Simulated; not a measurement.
# Bands of 1T-GeF₂ monolayer along high-symmetry lines in an electric field

1T-GeF₂ monolayer, with a = 3.603 Å in the plane. Calculated with the PBE functional (a plane-wave cutoff of 420 eV and 24 × 24 × 1 k-points). The field stands at right angles to the layer. Each panel has its zero at its own valence-band top.

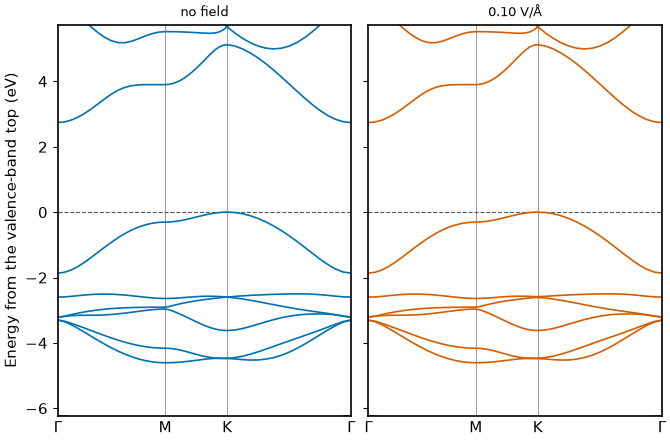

| field | gap on the path (eV) | smallest vertical gap (eV) | valence top | conduction bottom |
| --- | --- | --- | --- | --- |
| no field | 2.74 | 4.20 | K | Γ |
| 0.10 V/Å | 2.74 | 4.20 | K | Γ |

The gap on this path changes by less than 0.01 eV. Gaps from PBE tend to fall short of measured ones, often by a third or more. Spin–orbit coupling isn't included.

Run times and hardware (PBE-D3(BJ), GeF2, 3 atoms, k-mesh 24×24×1, cutoff 420 eV), all on 2 threads of Arm Neoverse V2, shared host:

| run | wall time |
| --- | --- |
| SCF, bands and DOS | 14 s |
| SCF and bands | 14 s |
